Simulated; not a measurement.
# Amorphous In₂O₃: distribution of bond angles

Amorphous In₂O₃ at 6.59 g/cm³. 75 atoms were held at 2600 K for 0.7 ps with the machine-learned potential MACE-MP-0b2 and cooled to 300 K within 2.7 ps, which gives the atoms little time to settle. After that the atoms were relaxed with PBE in the fixed cell. The density is an input, not a result.

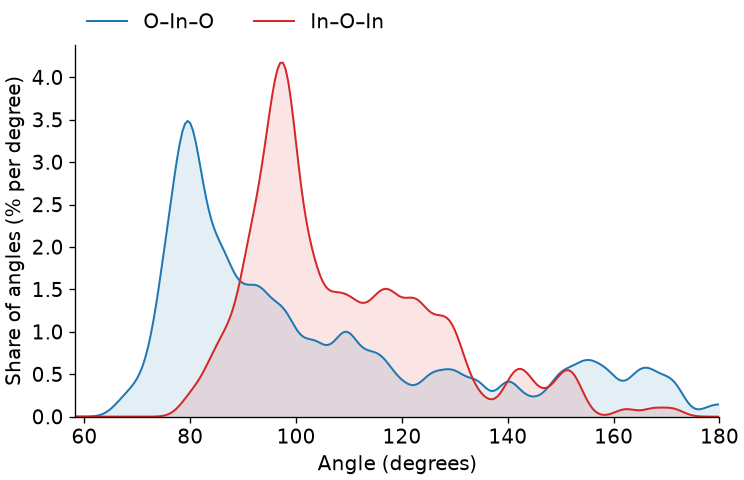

The O–In–O angles average 104.4° with a standard deviation of 29.1°; 20 of the 30 In atoms have six neighbours, 8 five and 2 four, counted to 2.8 Å. The In–O–In angles average 108.9° with a standard deviation of 18.1°. The curves are smoothed by 2°.

Unless a measurement is named, the values are calculated.

The run (relaxation of atoms, PBE, In2O3, 75 atoms, k-mesh 1×1×1, cutoff 420 eV) took 5 min on 4 threads of Arm Neoverse V1, shared host.
